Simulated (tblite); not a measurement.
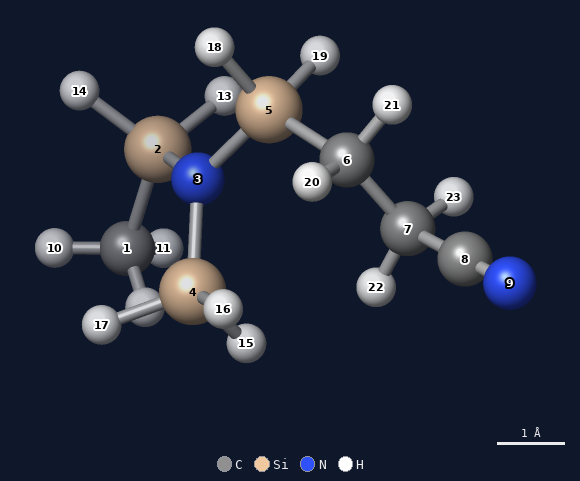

C4H14N2Si3, before the relaxation. A ball-and-stick model, seen from a free direction.

These are results of tblite, GFN2-xTB geometry optimisation, gas phase, not measurements.

```xyz
23

C    -3.2821    1.0417    0.5166
Si   -2.3284   -0.4994    0.8727
N    -0.8722   -0.5613   -0.0847
Si   -0.6481    0.7007   -1.2858
Si    0.4780   -1.4684    0.4680
C     2.1433   -0.9289   -0.0783
C     2.5196    0.4812    0.2694
C     3.8901    0.6970   -0.2435
N     4.9614    0.8710   -0.6425
H    -4.2210    0.7460    0.0153
H    -3.4400    1.5925    1.4493
H    -2.6909    1.6478   -0.1931
H    -2.0031   -0.5827    2.3222
H    -3.1646   -1.6948    0.5826
H    -0.5954    2.0135   -0.6079
H     0.5617    0.5182   -2.0869
H    -1.7824    0.7464   -2.2187
H     0.3163   -2.8571   -0.0243
H     0.4884   -1.5500    1.9359
H     2.2989   -1.1722   -1.1375
H     2.8791   -1.5675    0.4918
H     1.8940    1.2661   -0.1592
H     2.5926    0.5874    1.3949
```

Q: Predict the outcome.

A: The atom that moves furthest after the best rigid fit is H12 (1.09 Å). By element the largest moves are H 1.09 Å, N 0.38 Å, Si 0.29 Å, C 0.26 Å. Some distances before and after: Si5–C6 1.834 → 1.902 Å, C1–Si2 1.847 → 1.890 Å, C7–C8 1.479 → 1.439 Å, C6–H21 1.129 → 1.090 Å. Bond angles that change, for instance: N3–Si5–C6 117.6° → 111.1°, C6–C7–H22 116.2° → 109.9°, H10–C1–H11 113.5° → 107.6°. Among other motions, groups turn about C1–Si2 by about 55°. Over 175 geometry steps the energy falls by 13.3 kcal/mol.

Step by step:

```json
{"step": "0", "E − E(0), kcal/mol": "0.00"}
{"step": "1", "E − E(0), kcal/mol": "-4.03"}
{"step": "2", "E − E(0), kcal/mol": "-2.18"}
{"step": "3", "E − E(0), kcal/mol": "-6.45"}
{"step": "4", "E − E(0), kcal/mol": "-7.04"}
{"step": "5", "E − E(0), kcal/mol": "-8.06"}
{"step": "6", "E − E(0), kcal/mol": "-8.42"}
{"step": "7", "E − E(0), kcal/mol": "-8.78"}
{"step": "8", "E − E(0), kcal/mol": "-9.15"}
{"step": "9", "E − E(0), kcal/mol": "-9.55"}
{"step": "10", "E − E(0), kcal/mol": "-9.87"}
{"step": "19", "E − E(0), kcal/mol": "-11.57"}
{"step": "27", "E − E(0), kcal/mol": "-11.95"}
{"step": "36", "E − E(0), kcal/mol": "-12.05"}
{"step": "45", "E − E(0), kcal/mol": "-12.12"}
{"step": "53", "E − E(0), kcal/mol": "-12.16"}
{"step": "62", "E − E(0), kcal/mol": "-12.21"}
{"step": "71", "E − E(0), kcal/mol": "-12.30"}
{"step": "79", "E − E(0), kcal/mol": "-12.42"}
{"step": "88", "E − E(0), kcal/mol": "-12.69"}
{"step": "97", "E − E(0), kcal/mol": "-12.89"}
{"step": "106", "E − E(0), kcal/mol": "-13.04"}
{"step": "114", "E − E(0), kcal/mol": "-13.13"}
{"step": "123", "E − E(0), kcal/mol": "-13.17"}
{"step": "132", "E − E(0), kcal/mol": "-13.20"}
{"step": "140", "E − E(0), kcal/mol": "-13.24"}
{"step": "149", "E − E(0), kcal/mol": "-13.29"}
{"step": "158", "E − E(0), kcal/mol": "-13.31"}
{"step": "166", "E − E(0), kcal/mol": "-13.32"}
{"step": "175", "E − E(0), kcal/mol": "-13.33"}
```

Final geometry:

```xyz
23

C    -3.2314    1.1761    0.6319
Si   -2.1707   -0.3444    1.0006
N    -0.7387   -0.3818   -0.0098
Si   -0.7179    0.5222   -1.5088
Si    0.4666   -1.5742    0.3859
C     2.2034   -0.9876   -0.1200
C     2.5101    0.4220    0.3918
C     3.8139    0.8457   -0.0447
N     4.8546    1.1509   -0.4085
H    -3.5888    1.1809   -0.3926
H    -4.0995    1.1886    1.2833
H    -2.6839    2.0990    0.7952
H    -1.7122   -0.3056    2.3930
H    -2.9365   -1.5752    0.7604
H    -0.6785    1.9491   -1.1696
H     0.4759    0.1495   -2.2631
H    -1.9098    0.2114   -2.3000
H     0.1838   -2.8502   -0.2812
H     0.4472   -1.7333    1.8432
H     2.3182   -1.0060   -1.2037
H     2.9430   -1.6829    0.2784
H     1.7664    1.1272    0.0096
H     2.4799    0.4459    1.4848
```

The end point in the same view:

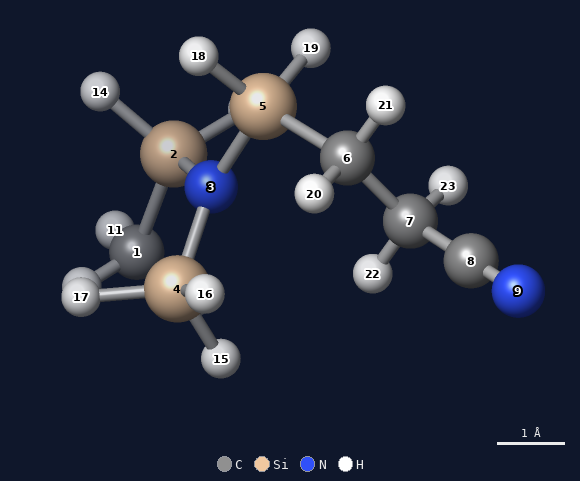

A run of the GFN2-xTB geometry optimisation behind this (23 atoms in its input) took 4 s (wall time) on one thread of Intel Xeon, with a peak memory of 0.18 GiB. The host was shared with other jobs.
